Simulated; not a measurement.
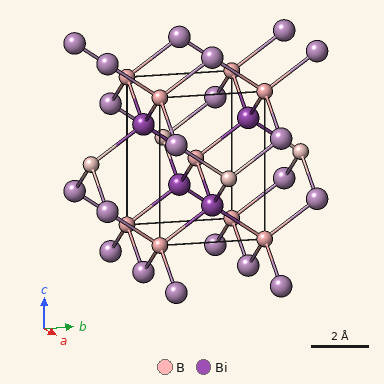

Ball-and-stick drawing of the structure, looking slightly off an axis. The lines enclose the conventional unit cell; boundary atoms appear with their images. Neighbours across the faces are drawn wherever a bond reaches them, in fainter colours.

BiB, space group I-4m2 (No. 119), a = 3.882 Å, b = 3.882 Å, c = 5.325 Å, α = 90.00°, β = 90.00°, γ = 90.00°. It goes back to a structure type filled with these elements by a generator (whether the compound takes this form wasn't checked). The cell was then strained or its atoms displaced on purpose. It was run through an electronic-structure code as a DFT input.

This one geometry was computed with an electronic-structure code (DFT, plane waves, PAW) at three levels of theory: r2SCAN, PBE and HSE06. It was relaxed with r2SCAN and then strained.

Which level gives the highest pressure at this volume, and what does that say about its equilibrium volume?

Answer. Highest: PBE (3.9 GPa), which points to the largest equilibrium volume. Lowest, with the smallest volume: HSE06 (0.8 GPa). Levels within 0.5 GPa of each other can't be told apart.

How does the band gap change with the level of theory?

Answer. PBE: a gap of 0.33 eV, indirect; r2SCAN: a gap of 0.43 eV, indirect; HSE06: a gap of 0.75 eV, indirect.

Collect the results in a table.

Answer.
| level | cutoff (eV) | k-mesh of the run's cell | gap (eV) | pressure (GPa) |
| --- | --- | --- | --- | --- |
| r2SCAN | 500 | 8×8×8 | 0.43 | 2.6 |
| PBE | 420 | 8×8×8 | 0.33 | 3.9 |
| HSE06 | 420 | 6×6×6 | 0.75 | 0.8 |

Gaps are taken on the k-mesh, the band path or extra points of each run.

Wall time of the runs with 2 atoms in the input: PBE single point, 4.5 s; r2SCAN single point, 7.1 s; HSE06 single point, 2.5 min. They ran on 4 threads of Intel Xeon at 2.5 GHz (Skylake/Cascade Lake). Launch command: `dft run input.yaml --threads 4 --pin off --max-ram 4608MiB --backend cpu --events-out ev --progress --plain --runs-dir out`. This isn't a like-for-like benchmark. The hosts were shared with other jobs. The program was a development build.
